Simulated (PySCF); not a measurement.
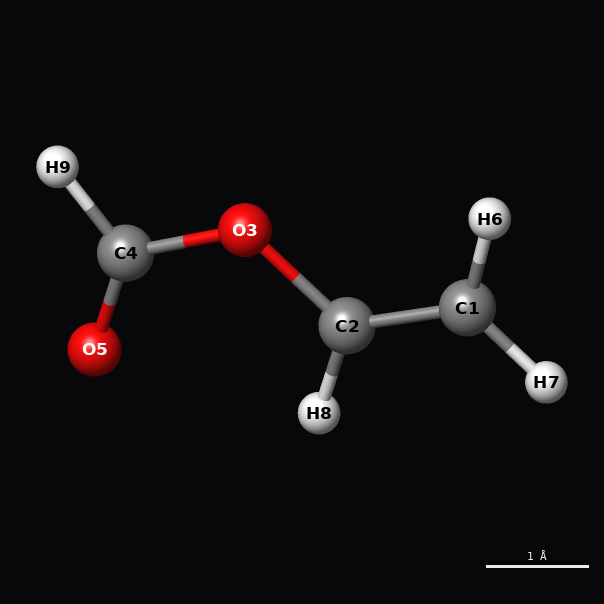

Computed geometry: GFN2-xTB optimisation. No frequency run is at hand to confirm it as a minimum.

What are the angles C2–C1–H6, C2–C1–H7, C1–C2–O3, C1–C2–H8, O3–C2–H8, C2–O3–C4, O3–C4–O5, O3–C4–H9, O5–C4–H9?

```csv
angle,degrees
C2–C1–H6,121.4
C2–C1–H7,120.6
C1–C2–O3,120.9
C1–C2–H8,124.5
O3–C2–H8,114.5
C2–O3–C4,118.5
O3–C4–O5,127.1
O3–C4–H9,108.2
O5–C4–H9,124.7
```

Timing: the PBE0/pcSseg-1 NMR shielding run behind this (9 atoms in its input) took 6.2 s on one thread (processor not recorded).
